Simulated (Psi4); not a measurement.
## Single-point calculation, with input and output: CH$_{6}$GeO (part 1 of 2)

The run: single-point calculation of CH$_{6}$GeO. Method and program: MP2/def2-TZVP, UHF (Psi4 1.11).

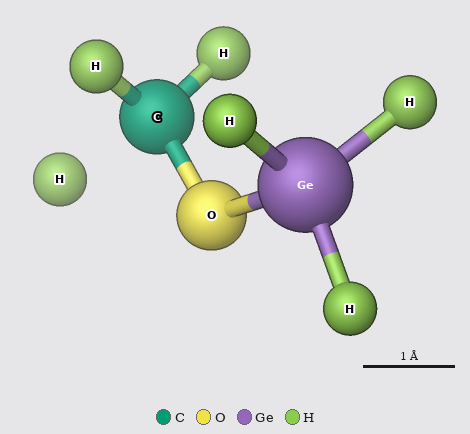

The structure (ball-and-stick view, seen at a tilt). Sticks mark near contacts. Bond lengths as drawn: C–H 1.10 Å, C–O 1.41 Å, Ge–H 1.53 to 1.54 Å and Ge–O 1.78 Å.

## Input file (calc.py)
```python
import psi4

psi4.set_memory(1600000000)
psi4.set_num_threads(1)
psi4.core.set_output_file('output.dat', False)

with open('ch6geo.xyz') as f:
    atoms = ''.join(f.readlines()[2:])
m = psi4.geometry('0 1\n' + atoms + 'symmetry c1')

psi4.set_options({
    'reference': 'uhf',
    'guess_mix': True,
    'num_frozen_docc': 11,
})

psi4.set_options({'reference': 'uhf', 'stability_analysis': 'follow', 'max_attempts': 5})
psi4.energy('scf/def2-TZVP')
psi4.set_options({'stability_analysis': 'none', 'guess': 'read', 'guess_mix': False})

E = psi4.energy('mp2/def2-TZVP')
print(f'mp2/def2-TZVP energy: {E:.10f} Eh')
```

## File ch6geo.xyz
```
9
CH6GeO
C      0.124653     0.769016    -0.254066
O     -0.071047    -0.554084     0.178234
Ge     0.995753    -1.174884     1.459834
H     -1.194400     1.152600    -1.661500
H      1.127153     0.924016    -0.675966
H     -0.021447     1.496316     0.556334
H      2.456453    -1.109484     0.970634
H      0.532153    -2.614484     1.695834
H      0.829153    -0.299084     2.717734
```

Hardware: 1 thread of Intel Xeon @ 2.50GHz (Skylake/Cascade Lake), 176 GiB of memory available, shared host.

Launched with:
```bash
python calc.py
```

## What the program printed
```
=> Loading Basis Set <=

    Name: DEF2-TZVP
    Role: ORBITAL
    Keyword: BASIS

         ---------------------------------------------------------
                                   SCF
                              UHF Reference
                        1 Threads,   1525 MiB Core
         ---------------------------------------------------------

  ==> Geometry <==

    Molecular point group: c1
    Full point group: C1

    Geometry (in Angstrom), charge = 0, multiplicity = 1:

       Center              X                  Y                   Z               Mass
    ------------   -----------------  -----------------  -----------------  -----------------
         C           -0.595268586321     1.574261789814    -1.285400016828    12.000000000000
         O           -0.790968586321     0.251161789814    -0.853100016828    15.994914619570
         GE           0.275831413679    -0.369638210186     0.428499983172    73.921177761000
         H           -1.914321586321     1.957845789814    -2.692834016828     1.007825032230
         H            0.407231413679     1.729261789814    -1.707300016828     1.007825032230
         H           -0.741368586321     2.301561789814    -0.475000016828     1.007825032230
         H            1.736531413679    -0.304238210186    -0.060700016828     1.007825032230
         H           -0.187768586321    -1.809238210186     0.664499983172     1.007825032230
         H            0.109231413679     0.506161789814     1.686399983172     1.007825032230

  Running in c1 symmetry.

  Rotational constants: A =      0.97125  B =      0.12931  C =      0.12204 [cm^-1]
  Rotational constants: A =  29117.27604  B =   3876.51288  C =   3658.74493 [MHz]
  Nuclear repulsion =  202.538407586608230

  Charge       = 0
  Multiplicity = 1
  Electrons    = 52
  Nalpha       = 26
  Nbeta        = 26

  ==> Algorithm <==

  SCF Algorithm Type is DF.
  DIIS enabled.
  MOM disabled.
  Fractional occupation disabled.
  Guess Type is SAD.
  Energy threshold   = 1.00e-06
  Density threshold  = 1.00e-06
  Integral threshold = 1.00e-12

  ==> Primary Basis <==

  Basis Set: DEF2-TZVP
    Blend: DEF2-TZVP
    Number of shells: 62
    Number of basis functions: 146
    Number of Cartesian functions: 163
    Spherical Harmonics?: true
    Max angular momentum: 3

   => Loading Basis Set <=

    Name: (DEF2-TZVP AUX)
    Role: JKFIT
    Keyword: DF_BASIS_SCF

  ==> Integral Setup <==

  DFHelper Memory: AOs need 0.089 GiB; user supplied 1.118 GiB.
  SCF_SUBTYPE=INCORE selected. In-core MEM_DF algorithm will be used.
  Using in-core AOs.

  ==> MemDFJK: Density-Fitted J/K Matrices <==

    J tasked:                   Yes
    K tasked:                   Yes
    wK tasked:                   No
    Memory [MiB]:              1144
    Algorithm:                 Core
    Schwarz Cutoff:           1E-12
    Mask sparsity (%):       1.9141
    Fitting Condition:        1E-10

   => Auxiliary Basis Set <=

  Basis Set: (DEF2-TZVP AUX)
    Blend: DEF2-UNIVERSAL-JKFIT
    Number of shells: 146
    Number of basis functions: 526
    Number of Cartesian functions: 673
    Spherical Harmonics?: true
    Max angular momentum: 5

  Minimum eigenvalue in the overlap matrix is 1.7452850120E-03.
  Reciprocal condition number of the overlap matrix is 2.6483194966E-04.
    Using symmetric orthogonalization.

  ==> Pre-Iterations <==

  SCF Guess: Superposition of Atomic Densities via on-the-fly atomic UHF (no occupation information).

   -------------------------
    Irrep   Nso     Nmo
   -------------------------
     A        146     146
   -------------------------
    Total     146     146
   -------------------------

  ==> Iterations <==

                           Total Energy        Delta E     RMS |[F,P]|

   @DF-UHF iter SAD: -2186.97132975241038   -2.18697e+03   0.00000e+00
  Mixing beta HOMO/LUMO orbitals (26,27)
   @DF-UHF iter   1: -2190.16918739956782   -3.19786e+00   1.87240e-02 ADIIS/DIIS
   @DF-UHF iter   2: -2190.30606392623986   -1.36877e-01   1.80190e-02 ADIIS/DIIS
   @DF-UHF iter   3: -2191.01386171877448   -7.07798e-01   1.22966e-02 ADIIS/DIIS
   @DF-UHF iter   4: -2191.49557777808468   -4.81716e-01   6.73625e-04 ADIIS/DIIS
   @DF-UHF iter   5: -2191.50948059927578   -1.39028e-02   3.49553e-04 ADIIS/DIIS
   @DF-UHF iter   6: -2191.51278830220099   -3.30770e-03   1.93186e-04 ADIIS/DIIS
   @DF-UHF iter   7: -2191.51427219888774   -1.48390e-03   9.89257e-05 DIIS
   @DF-UHF iter   8: -2191.51472562887420   -4.53430e-04   4.62779e-05 DIIS
   @DF-UHF iter   9: -2191.51486616572311   -1.40537e-04   2.42955e-05 DIIS
   @DF-UHF iter  10: -2191.51490657804243   -4.04123e-05   1.09591e-05 DIIS
   @DF-UHF iter  11: -2191.51491452639311   -7.94835e-06   3.82316e-06 DIIS
   @DF-UHF iter  12: -2191.51491517157137   -6.45178e-07   1.22780e-06 DIIS
   @DF-UHF iter  13: -2191.51491522747801   -5.59066e-08   4.05233e-07 DIIS
  Energy and wave function converged.

    Wavefunction stable under totally symmetric rotations.
    Lowest totally symmetric eigenvalue: 0.165255
    Lowest UHF->UHF stability eigenvalues:
       A 0.165255

    Stability analysis over.

  ==> Post-Iterations <==

   @Spin Contamination Metric:   6.304734634E-01
   @S^2 Expected:                0.000000000E+00
   @S^2 Observed:                6.304734634E-01
   @S   Expected:                0.000000000E+00
   @S   Observed:                0.000000000E+00

    Orbital Energies [Eh]
    ---------------------

    Alpha Occupied:

       1A   -405.252864     2A    -52.159468     3A    -46.247358
       4A    -46.247116     5A    -46.247100     6A    -20.559159
       7A    -11.318736     8A     -7.205410     9A     -5.182106
      10A     -5.180851    11A     -5.180745    12A     -1.662615
      13A     -1.656592    14A     -1.656040    15A     -1.652056
      16A     -1.651860    17A     -1.343249    18A     -0.915708
      19A     -0.750922    20A     -0.642536    21A     -0.608612
      22A     -0.579324    23A     -0.500566    24A     -0.479825
      25A     -0.442962    26A     -0.393145

    Alpha Virtual:

      27A      0.098756    28A      0.122558    29A      0.153047
      30A      0.177843    31A      0.180339    32A      0.188817
      33A      0.223699    34A      0.251592    35A      0.288164
      36A      0.292368    37A      0.339125    38A      0.340003
      39A      0.368660    40A      0.370490    41A      0.419282
      42A      0.458973    43A      0.481879    44A      0.518773
      45A      0.519582    46A      0.527312    47A      0.558176
      48A      0.598648    49A      0.630289    50A      0.631724
      51A      0.648152    52A      0.664448    53A      0.704278
      54A      0.791263    55A      0.791764    56A      0.874956
      57A      0.937042    58A      0.952341    59A      0.971051
      60A      1.067345    61A      1.104639    62A      1.113017
      63A      1.127682    64A      1.148387    65A      1.177490
      66A      1.188526    67A      1.249746    68A      1.255798
      69A      1.287314    70A      1.338365    71A      1.383790
      72A      1.410982    73A      1.470843    74A      1.554996
      75A      1.625641    76A      1.734739    77A      1.768045
      78A      1.781043    79A      1.822347    80A      1.859786
      81A      1.966066    82A      2.013922    83A      2.018504
      84A      2.039490    85A      2.064529    86A      2.140490
      87A      2.157247    88A      2.160712    89A      2.217218
      90A      2.230036    91A      2.255754    92A      2.300236
      93A      2.358321    94A      2.420670    95A      2.479986
      96A      2.509314    97A      2.621468    98A      2.624029
      99A      2.645080   100A      2.658567   101A      2.706748
     102A      2.798552   103A      2.803111   104A      2.830737
     105A      2.923031   106A      2.923413   107A      3.001340
     108A      3.039240   109A      3.039456   110A      3.080436
     111A      3.237609   112A      3.263957   113A      3.288599
     114A      3.291725   115A      3.349099   116A      3.412148
     117A      3.440294   118A      3.471139   119A      3.495566
     120A      3.697716   121A      3.741436   122A      3.774297
     123A      3.854129   124A      3.882832   125A      3.937379
     126A      4.475159   127A      4.661802   128A      4.822973
     129A      4.825254   130A      4.878302   131A      5.252915
     132A      5.653232   133A      5.653394   134A      5.778082
     135A      5.826567   136A      6.207477   137A      6.219461
     138A      6.367700   139A      6.463687   140A      7.062314
     141A      7.151110   142A      7.270392   143A      7.565573
     144A      7.596250   145A     23.185686   146A     45.379251

    Beta Occupied:

       1A   -405.252747     2A    -52.159357     3A    -46.247177
       4A    -46.247079     5A    -46.247037     6A    -20.557082
       7A    -11.297137     8A     -7.205084     9A     -5.181499
      10A     -5.180831    11A     -5.180649    12A     -1.661959
      13A     -1.656450    14A     -1.656000    15A     -1.651992
      16A     -1.651792    17A     -1.333004    18A     -0.863960
      19A     -0.741424    20A     -0.631164    21A     -0.602378
      22A     -0.546709    23A     -0.497302    24A     -0.478078
      25A     -0.444302    26A     -0.440323

    Beta Virtual:

      27A      0.111544    28A      0.124626    29A      0.159821
      30A      0.178233    31A      0.189188    32A      0.194871
      33A      0.231353    34A      0.252931    35A      0.290525
      36A      0.292991    37A      0.336599    38A      0.342340
      39A      0.369210    40A      0.374259    41A      0.390406
      42A      0.431229    43A      0.487664    44A      0.522294
      45A      0.533007    46A      0.536555    47A      0.562675
      48A      0.604849    49A      0.634592    50A      0.649409
      51A      0.650736    52A      0.667435    53A      0.711062
      54A      0.790566    55A      0.799721    56A      0.881946
      57A      0.954509    58A      0.955937    59A      0.981936
      60A      1.072790    61A      1.108594    62A      1.122842
      63A      1.130326    64A      1.154694    65A      1.178316
      66A      1.190642    67A      1.251427    68A      1.258136
      69A      1.297305    70A      1.345119    71A      1.384717
      72A      1.415758    73A      1.477943    74A      1.555937
      75A      1.661404    76A      1.670725    77A      1.699177
      78A      1.774533    79A      1.820006    80A      1.856680
      81A      1.969057    82A      2.012009    83A      2.018862
      84A      2.039850    85A      2.063442    86A      2.129825
      87A      2.152497    88A      2.161821    89A      2.223611
      90A      2.230731    91A      2.256990    92A      2.302705
      93A      2.351353    94A      2.425937    95A      2.486443
      96A      2.507881    97A      2.621390    98A      2.625880
      99A      2.644302   100A      2.658934   101A      2.708520
     102A      2.756784   103A      2.804723   104A      2.827242
     105A      2.924722   106A      2.924901   107A      3.009255
     108A      3.041065   109A      3.042666   110A      3.088266
     111A      3.240878   112A      3.266855   113A      3.295689
     114A      3.298386   115A      3.391278   116A      3.438089
     117A      3.452771   118A      3.496790   119A      3.523507
     120A      3.714225   121A      3.752645   122A      3.782879
     123A      3.874029   124A      3.898995   125A      3.952081
     126A      4.486242   127A      4.671235   128A      4.823167
     129A      4.825511   130A      4.883316   131A      5.254037
     132A      5.655558   133A      5.655697   134A      5.779893
     135A      5.828829   136A      6.209977   137A      6.220043
     138A      6.371136   139A      6.466318   140A      7.067501
     141A      7.155121   142A      7.270415   143A      7.566999
     144A      7.599915   145A     23.202053   146A     45.380747

    Final Occupation by Irrep:
              A
    DOCC [    26 ]
    SOCC [     0 ]
    NA   [    26 ]
    NB   [    26 ]

  @DF-UHF Final Energy: -2191.51491522747801

   => Energetics <=

    Nuclear Repulsion Energy =            202.5384075866082298
    One-Electron Energy =               -3456.7771498830875316
    Two-Electron Energy =                1062.7238270690013451
    Total Energy =                      -2191.5149152274780135

  UHF NO Occupations:
  HONO-2 :   24  A 1.9994029
  HONO-1 :   25  A 1.9987418
  HONO-0 :   26  A 1.6122245
  LUNO+0 :   27  A 0.3877755
  LUNO+1 :   28  A 0.0012582
  LUNO+2 :   29  A 0.0005971
  LUNO+3 :   30  A 0.0005061

Computation Completed

Properties will be evaluated at   0.000000,   0.000000,   0.000000 [a0]

Properties computed using the SCF density matrix

 Multipole Moments:

 ------------------------------------------------------------------------------------
     Multipole            Electronic (a.u.)      Nuclear  (a.u.)        Total (a.u.)
 ------------------------------------------------------------------------------------

 L = 1.  Multiply by 2.5417464519 to convert [e a0] to [Debye]
 Dipole X            :          3.7953673           -3.1430293            0.6523380
 Dipole Y            :         -7.4900064            7.5736388            0.0836324
 Dipole Z            :          7.0129708           -6.4442210            0.5687498
 Magnitude           :                                                    0.8694916

 ------------------------------------------------------------------------------------

	total time  =          8 seconds =       0.13 minutes

    SCF Algorithm Type (re)set to DF.

   => Loading Basis Set <=

    Name: DEF2-TZVP
    Role: ORBITAL
    Keyword: BASIS

         ---------------------------------------------------------
                                   SCF
                              UHF Reference
                        1 Threads,   1525 MiB Core
         ---------------------------------------------------------

  ==> Geometry <==

    Molecular point group: c1
    Full point group: C1

    Geometry (in Angstrom), charge = 0, multiplicity = 1:
```

Run time: the Psi4 run behind this (9 atoms in its input) took 13 s (wall time) on one thread of Intel Xeon Platinum 8259CL (Skylake/Cascade Lake). The machine was shared with other jobs, which can slow a run.
